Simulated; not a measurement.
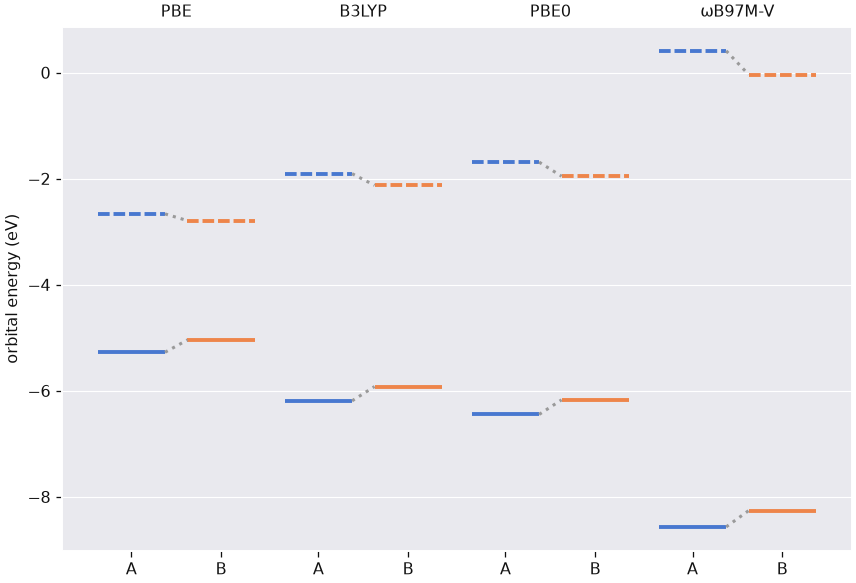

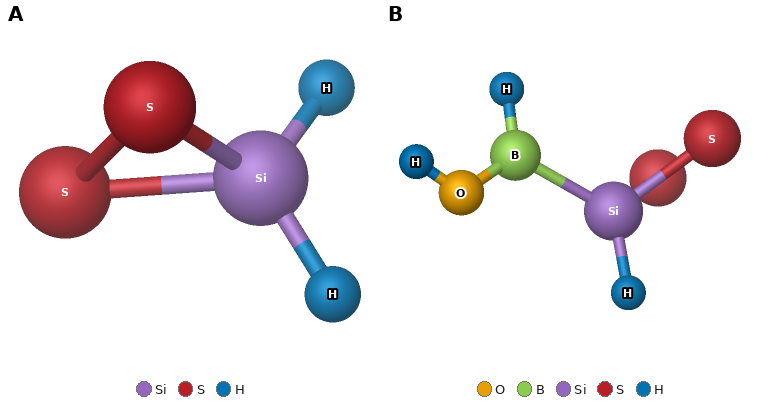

One change: A, SiH₂S₂ (SMILES [SiH2]1SS1), becomes B, BSiH₃S₂O (SMILES OB[SiH]1SS1). H on Si is replaced by BH₂O (bound through B). HOMO (solid) and LUMO (dashed) computed in def2-TZVPP at PBE0-D4/def2-TZVP geometries, both minima by their frequencies, gas phase. Empty levels above zero depend strongly on the basis.

> What does the change do to HOMO and LUMO?

PBE: the HOMO rises by 0.23 eV, the LUMO falls by 0.13 eV, and the separation goes from 2.61 to 2.25 eV. B3LYP: the HOMO rises by 0.27 eV, the LUMO falls by 0.22 eV, and the separation goes from 4.28 to 3.80 eV. PBE0: the HOMO rises by 0.28 eV, the LUMO falls by 0.27 eV, and the separation goes from 4.76 to 4.22 eV. ωB97M-V: the HOMO rises by 0.31 eV, the LUMO falls by 0.45 eV, and the separation goes from 8.98 to 8.22 eV.

> Do the functionals agree on the effect?

They agree on the direction for both levels; the HOMO shift lies between 0.23 and 0.31 eV and the LUMO shift between −0.45 and −0.13 eV, while the separations themselves differ by up to 6.4 eV between functionals.

Caveats: one conformer of each flexible molecule.
